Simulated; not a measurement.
# AlH7O3Si2: molecular dynamics, part 2 of 2

Aim: follow the molecule's vibrations and see whether its bonds hold. The start is relaxed first. Runs: 40 steps of 2 fs under a Langevin thermostat at 1000 K; 100 steps of 0.5 fs under a Nosé-Hoover thermostat at 300 K; 40 steps of 3 fs under a Nosé-Hoover thermostat at 200 K.

RKS PBE0-D4/STO-3G.

**9. What the atoms did**

One step in 6; energies are changes from step 0:

```csv
time (fs),T (K),potential energy change (meV/atom),conserved energy change (meV/atom)
0.0,300,0.0,0.00
3.0,307,10.8,0.11
6.0,250,17.4,0.04
9.0,372,35.0,0.17
12.0,299,29.8,0.08
15.0,267,26.0,0.11
18.0,299,16.9,0.05
21.0,329,15.4,0.05
24.0,269,19.9,0.10
27.0,274,20.9,0.05
30.0,382,31.0,0.11
33.0,247,34.5,0.05
36.0,286,47.8,0.21
39.0,317,32.7,0.03
42.0,344,31.0,0.13
45.0,228,16.7,0.02
48.0,334,19.5,0.09
50.0,279,21.1,0.09
```

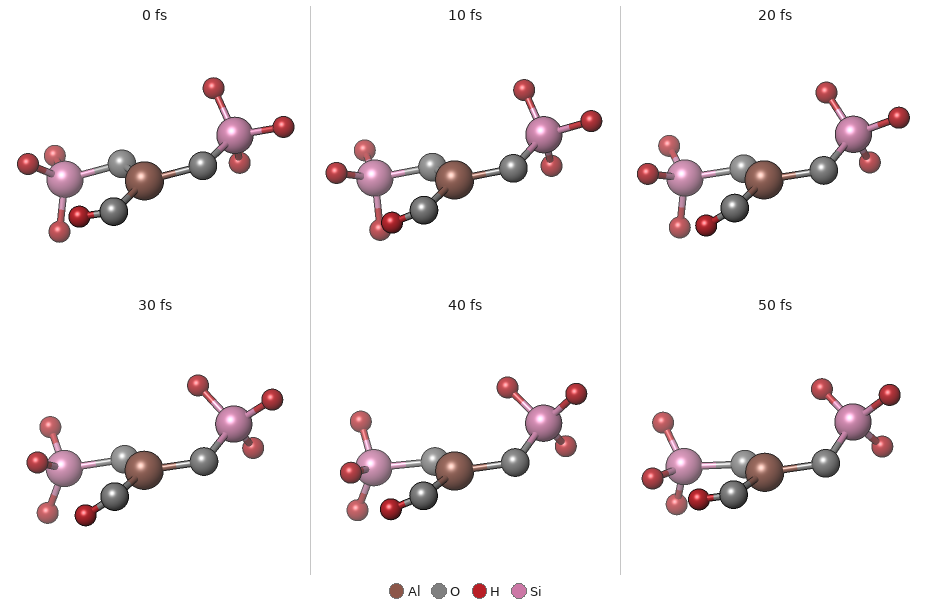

The system at six times, viewed from a free direction. Sticks join atoms within a bonding distance in each frame.

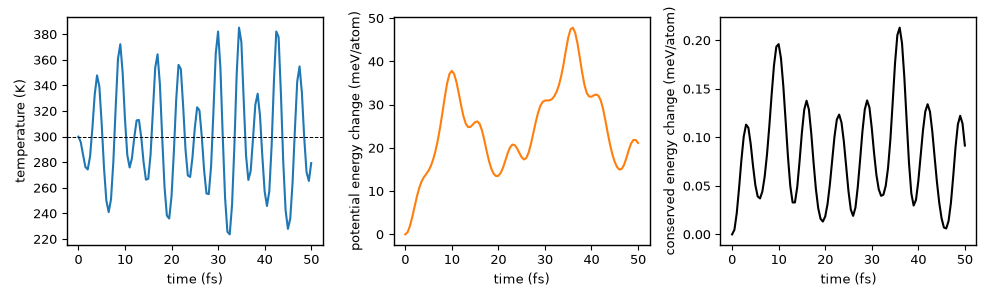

Traces against time; each panel has its own scale. The dashed line is the set temperature.

**10. Positions and forces**

Extended XYZ, with forces in eV/Å:

```xyz
13
time_fs=6.0 T=250 dE=0.2256
Al    0.099   -0.355    0.129   -0.563    0.729    1.177
O    -0.455    0.617    1.446    0.270   -0.381   -0.533
H    -1.441    0.404    1.584    0.080   -0.068   -0.163
O     1.744   -0.295   -0.155    0.075    0.199   -0.243
Si    2.331   -1.171   -1.471    0.225    0.332   -0.223
H     1.764   -0.859   -2.785   -0.132   -0.085    0.416
H     3.722   -0.773   -1.577    0.009   -0.405    0.037
H     2.145   -2.583   -1.204    0.261   -0.085   -0.220
O    -0.843   -1.376   -0.797    0.442    0.342   -0.804
Si   -2.485   -1.546   -0.571    0.341   -0.451    1.091
H    -2.508   -2.288    0.692   -0.777   -0.059   -0.348
H    -3.241   -0.321   -0.338    0.056   -0.107   -0.275
H    -2.987   -2.303   -1.694   -0.287    0.040    0.087
13
time_fs=12.5 T=313 dE=0.3553
Al    0.092   -0.357    0.113   -0.174    0.945    1.514
O    -0.440    0.643    1.419    0.088   -0.488   -0.537
H    -1.377    0.319    1.657    0.086    0.052   -0.144
O     1.748   -0.334   -0.117   -0.114    0.353   -0.332
Si    2.317   -1.147   -1.476    1.163   -0.276    0.408
H     1.688   -0.937   -2.752   -0.370    0.181   -0.127
H     3.700   -0.683   -1.616   -0.385   -0.400   -0.064
H     2.260   -2.571   -1.179    0.196    0.073   -0.280
O    -0.835   -1.423   -0.756    0.527    0.461   -1.155
Si   -2.481   -1.530   -0.582   -0.123   -1.076    0.728
H    -2.492   -2.388    0.581   -0.939   -0.284    0.112
H    -3.258   -0.363   -0.215    0.112    0.224   -0.295
H    -3.034   -2.202   -1.746   -0.067    0.235    0.173
13
time_fs=19.0 T=238 dE=0.1823
Al    0.084   -0.347    0.119    0.531    0.141    0.554
O    -0.424    0.657    1.384   -0.270   -0.023    0.172
H    -1.311    0.259    1.679   -0.102    0.192    0.021
O     1.749   -0.360   -0.091   -0.136    0.270   -0.320
Si    2.313   -1.131   -1.477    0.341   -0.528   -0.360
H     1.534   -0.951   -2.711    0.219    0.117    0.466
H     3.670   -0.689   -1.691    0.001    0.199   -0.156
H     2.420   -2.557   -1.247   -0.146   -0.078   -0.049
O    -0.817   -1.456   -0.745   -0.132    0.146   -0.496
Si   -2.480   -1.529   -0.581   -0.928   -1.172    0.770
H    -2.770   -2.523    0.469    0.054    0.467   -0.335
H    -3.221   -0.336   -0.205    0.366    0.155   -0.066
H    -3.109   -2.048   -1.773    0.201    0.114   -0.202
13
time_fs=25.0 T=307 dE=0.2320
Al    0.084   -0.338    0.131    0.508   -0.987   -0.539
O    -0.416    0.668    1.358   -0.495    0.586    0.907
H    -1.285    0.275    1.698   -0.167    0.188    0.015
O     1.747   -0.377   -0.076    0.230    0.096   -0.282
Si    2.315   -1.124   -1.480    1.208   -0.302    0.260
H     1.429   -0.914   -2.580   -0.191    0.102   -0.569
H     3.666   -0.630   -1.801   -0.738    0.050    0.124
H     2.510   -2.558   -1.325   -0.258    0.111    0.077
O    -0.804   -1.479   -0.747   -0.408   -0.017    0.256
Si   -2.488   -1.541   -0.572   -0.477    0.346   -1.177
H    -3.022   -2.534    0.315    0.277   -0.206    0.554
H    -3.075   -0.259   -0.220    0.121   -0.056    0.213
H    -3.107   -1.882   -1.850    0.388    0.089    0.162
13
time_fs=31.0 T=300 dE=0.4031
Al    0.091   -0.340    0.138   -0.207   -1.307   -0.500
O    -0.419    0.694    1.349   -0.305    0.541    0.757
H    -1.305    0.365    1.716   -0.017    0.051   -0.214
O     1.751   -0.393   -0.065    0.552   -0.014   -0.139
Si    2.325   -1.121   -1.482   -1.647    0.525   -0.852
H     1.316   -0.858   -2.548    0.779   -0.398    0.436
H     3.529   -0.494   -1.923    0.551    0.160    0.075
H     2.531   -2.545   -1.388    0.058   -0.146    0.134
O    -0.798   -1.507   -0.743   -0.309   -0.135    0.752
Si   -2.505   -1.552   -0.574    0.605    1.041   -0.466
H    -3.184   -2.555    0.269    0.653    0.366   -0.201
H    -2.869   -0.198   -0.163   -0.446   -0.390    0.264
H    -2.993   -1.669   -1.925   -0.269   -0.294   -0.047
13
time_fs=37.5 T=298 dE=0.5311
Al    0.096   -0.362    0.141   -0.673   -0.392    0.560
O    -0.429    0.742    1.355    0.324   -0.312   -0.351
H    -1.367    0.499    1.660    0.030   -0.134   -0.321
O     1.769   -0.415   -0.055    0.110    0.007    0.066
Si    2.323   -1.109   -1.493    0.901    0.712   -0.021
H     1.340   -0.908   -2.477   -0.811   -0.095   -1.058
H     3.475   -0.313   -2.008   -0.486   -0.869    0.630
H     2.573   -2.545   -1.417    0.228    0.347    0.098
O    -0.799   -1.547   -0.718   -0.176   -0.107    0.723
Si   -2.516   -1.549   -0.587    1.832    2.018   -1.128
H    -3.182   -2.525    0.201   -0.117   -0.800    0.267
H    -2.778   -0.256    0.020   -0.731   -0.080    0.003
H    -2.932   -1.504   -1.989   -0.432   -0.295    0.532
13
time_fs=44.0 T=280 dE=0.2694
Al    0.093   -0.387    0.151   -0.045    0.393    0.974
O    -0.432    0.778    1.353    0.419   -1.013   -1.009
H    -1.418    0.579    1.509   -0.033   -0.024   -0.102
O     1.787   -0.434   -0.045   -0.723    0.033    0.000
Si    2.320   -1.091   -1.508   -1.446   -0.009   -0.840
H     1.280   -1.009   -2.581    0.778   -0.075    0.699
H     3.425   -0.315   -1.952    0.647    0.223   -0.179
H     2.690   -2.481   -1.405    0.151   -0.141    0.110
O    -0.805   -1.584   -0.681   -0.192    0.342    0.373
Si   -2.508   -1.526   -0.605    0.167    0.072    1.046
H    -3.131   -2.645    0.137    0.544    0.327   -0.603
H    -2.923   -0.356    0.171   -0.104   -0.088   -0.372
H    -3.033   -1.447   -1.945   -0.163   -0.041   -0.096
13
time_fs=50.0 T=279 dE=0.2749
Al    0.091   -0.401    0.170    0.485    0.312    0.555
O    -0.427    0.783    1.332   -0.057   -0.927   -0.843
H    -1.438    0.634    1.361    0.076    0.149    0.124
O     1.786   -0.447   -0.038   -0.877    0.025   -0.301
Si    2.309   -1.078   -1.524    2.400   -0.109    1.045
H     1.367   -1.105   -2.561   -0.936    0.147   -1.018
H     3.510   -0.304   -1.934   -0.925   -0.323    0.114
H     2.812   -2.442   -1.364   -0.293    0.228    0.015
O    -0.812   -1.603   -0.645    0.155    0.861    0.138
Si   -2.498   -1.506   -0.611   -0.466   -0.061   -0.386
H    -2.971   -2.716   -0.039   -0.270   -0.640    0.353
H    -3.078   -0.443    0.184    0.199    0.216    0.073
H    -3.147   -1.424   -1.917    0.508    0.120    0.130
```

On run 2: Against a set 300 K the second half averages 300 K with a spread of 45 K. A thermostat time of 1 fs is as short as the fastest vibrations or shorter, so the thermostat can drive swings of its own. The conserved energy strays from its start by at most 0.21 meV/atom, 0.7 % of the mean kinetic energy, so a step of 0.5 fs is short enough over this time. The bonding pattern survives the run.

**11. Run 3**

40 steps of 3 fs under a Nosé-Hoover thermostat at 200 K, starting from the last frame of an earlier run, with new velocities.

input.yaml reads:

```yaml
crystal:
  periodic: [false, false, false]
  atoms:
    - { symbol: Al, position_ang: [0.090747, -0.401254, 0.169542] }
    - { symbol: O, position_ang: [-0.427128, 0.783303, 1.331933] }
    - { symbol: H, position_ang: [-1.43767, 0.633948, 1.360697] }
    - { symbol: O, position_ang: [1.786015, -0.447333, -0.03767] }
    - { symbol: Si, position_ang: [2.308744, -1.078191, -1.524379] }
    - { symbol: H, position_ang: [1.367143, -1.105217, -2.560608] }
    - { symbol: H, position_ang: [3.510081, -0.303746, -1.934186] }
    - { symbol: H, position_ang: [2.811507, -2.44169, -1.363761] }
    - { symbol: O, position_ang: [-0.812059, -1.603511, -0.645486] }
    - { symbol: Si, position_ang: [-2.497876, -1.505728, -0.611141] }
    - { symbol: H, position_ang: [-2.970579, -2.716051, -0.039064] }
    - { symbol: H, position_ang: [-3.077595, -0.443349, 0.183703] }
    - { symbol: H, position_ang: [-3.14715, -1.423554, -1.916804] }
basis:
  gaussian: { orbitals: STO-3G }
hamiltonian:
  xc: pbe0
  dispersion: d4
md:
  timestep: 3.0
  n_steps: 40
  ensemble: nvt_nose_hoover
  temperature: 200.0
  initial_velocities: maxwell_boltzmann
  seed: 966232
```

Command:

```sh
dft run input.yaml --threads 1 --pin off --max-ram 2048MiB --backend cpu --events-out ev --progress --plain --runs-dir out
```

What it wrote (excerpt; [...] marks lines left out):

```text
Warning: RAYON_NUM_THREADS=1 ignored (pool sized by the plan → 1); use --threads N
[...]
Functional definition: PBE0
[...]
667 factors; integrals over basis functions are off by at most 1.6e-5 eV
[...]
mean field -28247.85731208 eV, -1038.0896091334 hartree, gradient 1.5e-5 eV, S^2 0.000000; 0 other end points of the search recorded, 0 dependent functions left out
[...]
reference -28247.85733152 eV, -1038.0896098481 hartree; 36, 36 occupied and 13, 13 virtual orbitals, 667 factors
[...]
Atom 8 at    -0.803712    -1.344073    -0.334250 Å, force    -0.114948    -0.105347    -0.133646 eV/Å
Atom 9 at    -2.444943    -1.460837    -0.578409 Å, force    -1.643501     0.519299     0.812007 eV/Å
Atom 10 at    -2.739073    -2.852176    -0.966697 Å, force     0.173281     0.612384     0.157889 eV/Å
Atom 11 at    -3.304781    -1.150364     0.681564 Å, force     1.313939    -0.362335    -1.687906 eV/Å
Atom 12 at    -2.937982    -0.565675    -1.680089 Å, force     0.516089    -0.640571     0.880031 eV/Å
Dipole moment:     0.372191     0.005445    -0.161751 e Å
```

Wall time 2.8 min (1 thread of Arm Neoverse V1, shared host); peak memory 0.14 GiB.

**12. Frames and traces**

One step in 3; energies are changes from step 0:

```csv
time (fs),T (K),potential energy change (meV/atom),conserved energy change (meV/atom)
0.0,200,0.0,0.00
9.0,206,25.2,25.81
18.0,3035,168.4,479.74
27.0,8189,750.0,2040.80
36.0,5117,765.6,2051.35
45.0,3326,760.9,2043.59
54.0,2208,748.6,2039.20
63.0,1487,770.7,2061.87
72.0,1128,756.9,2061.02
81.0,813,748.3,2053.09
90.0,649,739.2,2050.51
99.0,517,744.4,2059.07
108.0,380,739.2,2051.70
117.0,333,724.7,2041.37
120.0,262,735.0,2046.43
```

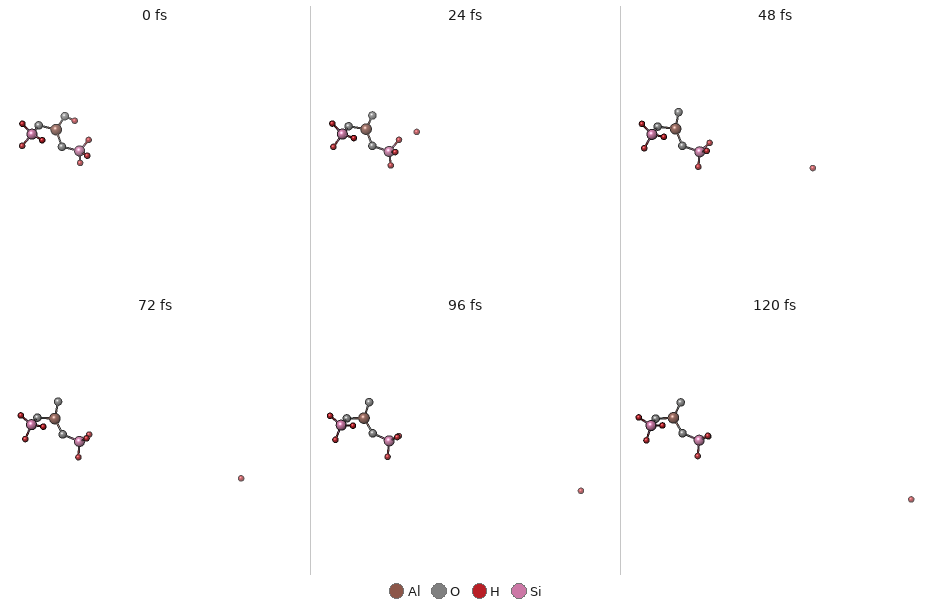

The system at six times, viewed from a chosen angle. Sticks join atoms within a bonding distance in each frame.

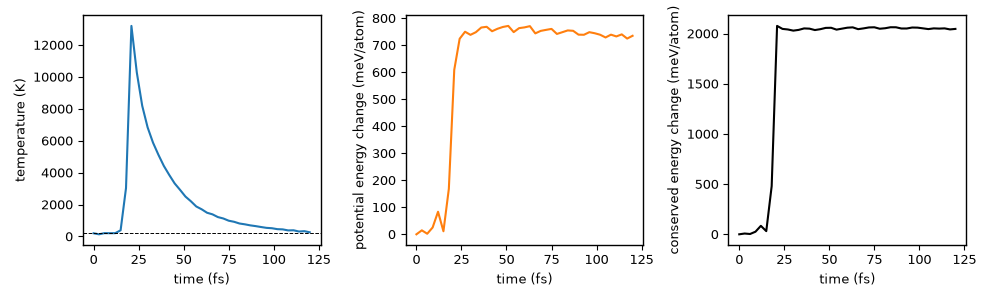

Traces against time; each panel has its own scale. The dashed line is the set temperature.

Bonds that form or break, judged by distance (formed within 1.15 times the sum of covalent radii and held on average over 12 fs, broken when stretched by half; pairs already stretched at the start don't count as bonds):

```csv
time (fs),bond,event
21.0,O2–H3,breaks
```

**13. Snapshots as a file**

Extended XYZ, with forces in eV/Å:

```xyz
13
time_fs=15.0 T=386 dE=0.1459
Al    0.102   -0.368    0.164   -0.116   -0.500   -0.015
O    -0.393    0.768    1.286    0.209    0.626    0.484
H    -1.390    0.721    1.379   -0.501   -0.085   -0.015
O     1.756   -0.493   -0.018    0.661   -0.266   -0.321
Si    2.293   -1.081   -1.513    0.671    1.243   -1.504
H     1.244   -0.878   -2.564    0.756   -0.400    0.690
H     3.432   -0.144   -1.966   -1.243   -1.496    0.671
H     2.714   -2.509   -1.527   -0.197    0.938    0.143
O    -0.808   -1.556   -0.586   -0.463   -0.233   -0.056
Si   -2.499   -1.543   -0.627    0.732    1.054    2.008
H    -3.008   -2.837   -0.234   -0.108    0.006   -0.037
H    -3.034   -0.476    0.312    0.259   -1.094   -0.914
H    -2.872   -1.218   -1.940   -0.659    0.207   -1.133
13
time_fs=30.0 T=6835 dE=9.6001
Al    0.124   -0.371    0.160   -0.018   -0.379    0.178
O    -0.024    0.858    1.286   -0.721    0.804    0.657
H    -7.313    0.168    1.562    0.036    0.001   -0.003
O     1.775   -0.556   -0.025    0.290    0.294    0.356
Si    2.280   -1.056   -1.526   -2.056   -1.405   -0.608
H     1.267   -0.938   -2.590    0.457    0.151    0.365
H     3.434   -0.436   -1.888    2.152    1.504   -0.789
H     2.606   -2.431   -1.434    0.150   -0.944   -0.056
O    -0.845   -1.531   -0.539    0.854   -0.218    0.037
Si   -2.486   -1.558   -0.633   -1.391   -1.353   -2.438
H    -3.047   -2.927   -0.460    0.623    0.855   -0.062
H    -3.116   -0.732    0.285   -0.764    1.085    1.324
H    -2.923   -1.080   -1.987    0.389   -0.394    1.039
13
time_fs=45.0 T=3326 dE=9.8921
Al    0.156   -0.368    0.189    0.133    0.967    1.213
O     0.222    0.978    1.325   -0.776   -1.092   -0.937
H   -12.460   -0.395    1.646    0.011    0.001   -0.001
O     1.824   -0.584   -0.020    0.075   -0.317   -0.655
Si    2.300   -1.085   -1.576    2.118    0.383    0.875
H     1.386   -0.799   -2.595   -1.079    0.205   -0.995
H     3.536   -0.320   -1.935   -0.865   -0.782    0.319
H     2.559   -2.514   -1.567    0.061    0.126   -0.109
O    -0.839   -1.542   -0.513   -0.087    0.671    0.128
Si   -2.535   -1.559   -0.649    3.256   -1.337   -2.296
H    -2.817   -2.933   -0.591   -0.649   -1.107   -0.018
H    -3.150   -0.925    0.339   -1.970    1.997    3.008
H    -2.954   -1.023   -1.900   -0.228    0.285   -0.531
13
time_fs=60.0 T=1704 dE=9.9593
Al    0.190   -0.331    0.266    0.279   -1.734   -1.238
O     0.310    0.984    1.283   -0.582    0.835    0.669
H   -16.037   -0.787    1.704    0.007    0.001    0.000
O     1.857   -0.631   -0.065   -0.550   -0.224    0.126
Si    2.335   -1.105   -1.613   -0.378   -0.041   -1.155
H     1.295   -0.728   -2.625    0.886   -0.244    0.610
H     3.604   -0.451   -1.935   -0.414   -0.092    0.058
H     2.570   -2.550   -1.762   -0.192    0.483    0.259
O    -0.840   -1.488   -0.478    0.038    0.480    0.399
Si   -2.528   -1.573   -0.655   -1.051    1.530    3.157
H    -3.021   -2.940   -0.746    0.412    0.136    0.059
H    -3.321   -0.864    0.586    1.625   -1.421   -2.419
H    -2.950   -0.890   -1.835   -0.082    0.293   -0.523
13
time_fs=75.0 T=989 dE=9.8861
Al    0.236   -0.374    0.273    0.321    1.143    0.636
O     0.302    1.030    1.289   -0.551   -0.764   -0.424
H   -18.595   -1.067    1.745    0.005    0.001    0.000
O     1.839   -0.689   -0.102    0.511   -0.016   -0.345
Si    2.352   -1.116   -1.653   -1.050   -0.074    0.306
H     1.456   -0.711   -2.725   -0.034   -0.059    0.135
H     3.599   -0.514   -1.933    0.870    0.338   -0.070
H     2.478   -2.542   -1.679    0.142   -0.463   -0.223
O    -0.850   -1.406   -0.419   -0.175   -0.248   -0.096
Si   -2.489   -1.546   -0.637   -1.937    1.072    1.352
H    -2.787   -2.992   -0.819    0.078    0.959    0.115
H    -3.320   -0.969    0.644    1.555   -1.157   -2.551
H    -2.898   -0.777   -1.874    0.264   -0.731    1.164
13
time_fs=90.0 T=649 dE=9.6091
Al    0.287   -0.361    0.297    0.323   -0.115   -0.394
O     0.234    1.011    1.270   -0.339    0.409    0.434
H   -20.511   -1.278    1.776    0.004    0.000    0.000
O     1.862   -0.736   -0.148   -0.027    0.036    0.532
Si    2.358   -1.139   -1.681    1.645   -0.242    0.176
H     1.499   -0.689   -2.711   -0.566    0.397   -0.693
H     3.703   -0.545   -1.852   -0.750   -0.277   -0.084
H     2.507   -2.571   -1.849   -0.074   -0.019    0.071
O    -0.842   -1.353   -0.372    0.052   -0.146   -0.108
Si   -2.466   -1.515   -0.616    1.533   -0.627   -1.629
H    -2.711   -2.891   -0.867   -0.164   -0.719   -0.151
H    -3.237   -1.154    0.438   -1.558    0.872    2.377
H    -2.933   -0.784   -1.746   -0.080    0.430   -0.532
13
time_fs=105.0 T=445 dE=9.4741
Al    0.343   -0.347    0.299   -0.534   -0.076   -0.351
O     0.139    1.022    1.290   -0.100   -0.158    0.015
H   -22.000   -1.441    1.800    0.004    0.000    0.000
O     1.901   -0.773   -0.147    0.571   -0.091   -0.203
Si    2.383   -1.167   -1.719   -1.314    0.189   -0.404
H     1.463   -0.575   -2.736    0.585   -0.499    0.625
H     3.675   -0.604   -1.973    0.405    0.062    0.037
H     2.438   -2.614   -1.929   -0.011    0.364    0.083
O    -0.831   -1.334   -0.348    0.327   -0.176    0.029
Si   -2.465   -1.498   -0.601    1.455   -0.151   -0.303
H    -2.758   -2.864   -0.938   -0.052   -0.249   -0.035
H    -3.185   -1.126    0.536   -0.928    0.323    1.192
H    -2.848   -0.658   -1.675   -0.408    0.463   -0.684
13
time_fs=120.0 T=262 dE=9.5546
Al    0.370   -0.338    0.277    0.396    0.316    0.026
O     0.052    1.013    1.308    0.168   -0.712   -0.474
H   -23.192   -1.572    1.819    0.003    0.000    0.000
O     1.968   -0.801   -0.148   -0.685    0.507    0.253
Si    2.382   -1.179   -1.743    0.048   -0.148    0.449
H     1.505   -0.628   -2.743   -0.136    0.224   -0.165
H     3.734   -0.724   -1.980   -0.038    0.092   -0.042
H     2.369   -2.606   -1.920   -0.002   -0.302   -0.076
O    -0.804   -1.344   -0.334   -0.115   -0.105   -0.134
Si   -2.445   -1.461   -0.578   -1.643    0.519    0.812
H    -2.739   -2.852   -0.967    0.173    0.612    0.158
H    -3.305   -1.150    0.682    1.314   -0.362   -1.688
H    -2.938   -0.566   -1.680    0.516   -0.641    0.880
```

Reading of run 3. The temperature runs away to 13196 K: the integration has become unstable, and nothing after that is physical.

**14. What came out**

This closing draws on all 2 parts.

```
                                     quantity                                     value
                      relaxation of the start                  23 moves, 0.814 eV lower
                                run 1: length                          40 steps of 2 fs
      run 1: temperature, first and last step                             923 and 911 K
              run 1: temperature, second half            mean 803 K, from 587 to 1093 K
         run 1: potential energy, second half   +87 meV/atom from this run's first step
                run 1: bonds formed or broken                                         0
                                run 2: length                       100 steps of 0.5 fs
      run 2: temperature, first and last step                             300 and 279 K
              run 2: temperature, second half             mean 300 K, from 224 to 385 K
         run 2: potential energy, second half   +29 meV/atom from this run's first step
run 2: largest change of the conserved energy                             0.21 meV/atom
                run 2: bonds formed or broken                                         0
                                run 3: length                          40 steps of 3 fs
      run 3: temperature, first and last step                             200 and 262 K
              run 3: temperature, second half            mean 761 K, from 262 to 1704 K
         run 3: potential energy, second half  +746 meV/atom from this run's first step
run 3: largest change of the conserved energy                          2076.35 meV/atom
                run 3: bonds formed or broken                                         1
```

Mean temperatures of the second halves: 803 K, 300 K, none that means anything (unstable run). Bonds changed in run 3 (an artefact of the unstable or too long step). 120 fs on 13 atoms is far too short and small for converged averages. The nuclei move classically, without zero-point motion, which matters most for hydrogen. The basis is very small, so the numbers are rough.
